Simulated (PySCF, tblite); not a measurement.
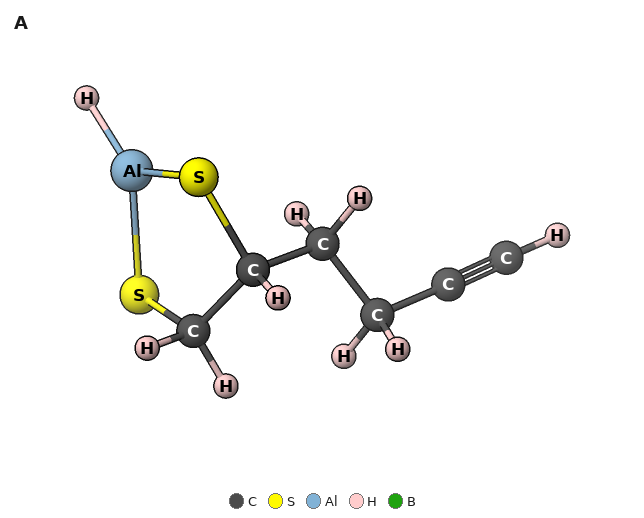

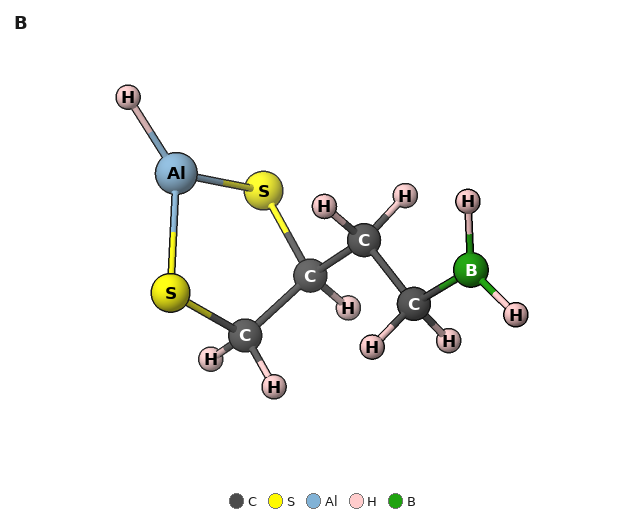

Two related species, optimised with GFN2-xTB; properties computed with PySCF 2.14.0. Both: charge 0, singlet.

**Identify both.**

A is C6H9AlS2, B is C4H10AlBS2.

Compare them. With PBE0/pcSseg-1: dipole moment (D), HOMO–LUMO gap (eV), HOMO energy (Kohn–Sham orbital) (eV), shielding of Al (ppm), Hirshfeld charge of Al (e), IAO charge of Al (e). With GFN2-xTB: mean Al–H length (Å), mean Al–S length (Å).

| quantity | A | B |
| --- | --- | --- |
| dipole moment (D) | 0.77 | 1.22 |
| HOMO–LUMO gap (eV) | 5.82 | 5.40 |
| HOMO energy (Kohn–Sham orbital) (eV) | −7.07 | −6.95 |
| shielding of Al (ppm) | 297.8 | 298.5 |
| Hirshfeld charge of Al (e) | 0.43 | 0.43 |
| IAO charge of Al (e) | 0.66 | 0.66 |
| mean Al–H length (Å) | 1.513 | 1.513 |
| mean Al–S length (Å) | 2.201 | 2.201 |

Each is one conformer, and GFN2-xTB frequency runs at these geometries show minima.

The geometry is semi-empirical. Around Al, B such bond lengths and angles can be off by a tenth of an ångström or more and by several degrees, and values that hang on the shape move with them.

Wall times with 18 atoms in the input: PBE0/pcSseg-1 NMR shielding in PySCF (2 runs), 75 to 86 s each. They ran on one thread of Arm Neoverse N1. The times give a sense of scale. The hosts were shared with other jobs.
